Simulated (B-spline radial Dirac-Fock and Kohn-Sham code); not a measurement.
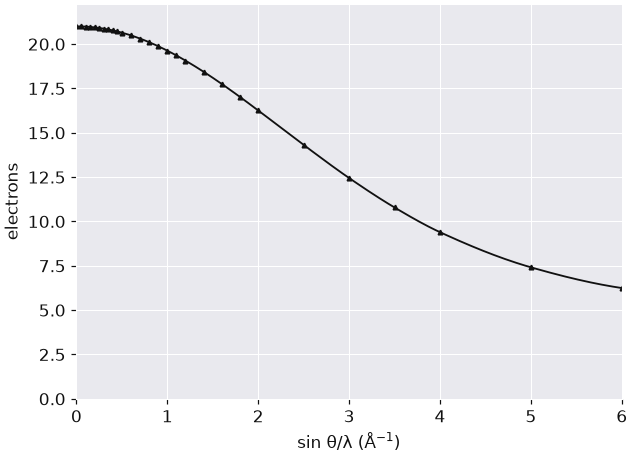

The X-ray form factor f against sin θ/λ. Level of theory: the spherical Dirac–Fock density (average of configuration); calculated with a B-spline radial atomic code.

**The nuclear charge is 104. What is the species?**

Rf⁸³⁺: f(0) = 21 electrons, so the charge is 104 − 21 = +83.

**What is f at sin θ/λ = 1.00 Å⁻¹?**

19.6 electrons.

**Where has f fallen to half its forward value?**

Near sin θ/λ = 3.60 Å⁻¹.
